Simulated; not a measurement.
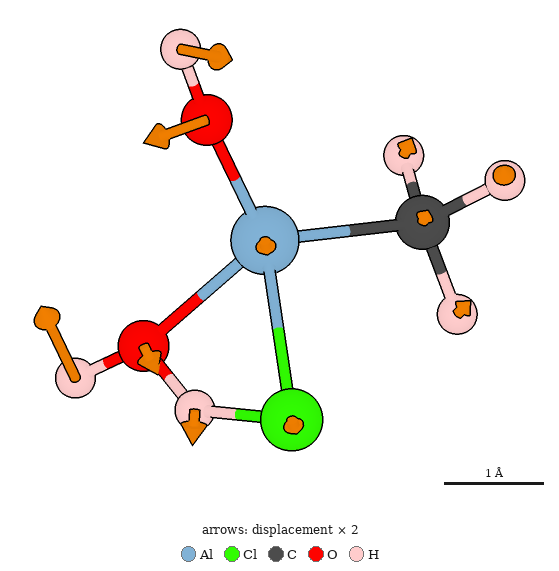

A constrained relaxation of CH6AlClO2. The starting structure is drawn; orange arrows show the displacements, 2 times their true length. The two geometries are superimposed by the best rigid fit.

Style: ball-and-stick. Shown at a tilt.

The reaction that was planned forms Al1–O6, Cl2–H5 and breaks Al1–Cl2, H5–O6 (atoms numbered from 1 in input order).

The calculation used RKS PBE0-D4/def2-SVP. Settings: held fixed: the distance between atoms 1 (Al) and 6 (O), the distance between atoms 2 (Cl) and 5 (H), the distance between atoms 1 (Al) and 2 (Cl), the distance between atoms 5 (H) and 6 (O), counting from 1; force threshold 0.04 eV/Å; at most 150 steps.

What happened in the run?

Over 9 geometry steps the energy falls by 0.356 eV. Largest force component left free by the constraints: 1.1 eV/Å at the start, 0.03 eV/Å at the end. The atom that moves furthest after the best rigid fit is an H atom (0.67 Å). Largest moves by element: H 0.67 Å, O 0.40 Å, Cl 0.12 Å, Al 0.12 Å, C 0.09 Å. Near-neighbour distances that change, for instance: Al–O 1.646 → 1.715 Å, Al–C 1.986 → 1.940 Å, H–O 0.944 → 0.957 Å, C–H 1.091 → 1.102 Å. Bond angles that change, for instance: Al–O–H 175.2° → 126.6°, Al–O–H 160.2° → 120.1°, H–O–H 124.9° → 113.9°.

Time and hardware: the PBE0-D4/def2-SVP run behind this (11 atoms in its input) needed 11 s of wall time on 8 threads of Intel Xeon Platinum 8488C. The command was `dft run in.yaml --threads 8 --pin off --events-out ev --progress --plain --max-ram 19148MiB`. The host was shared with other jobs. The program was a development build.
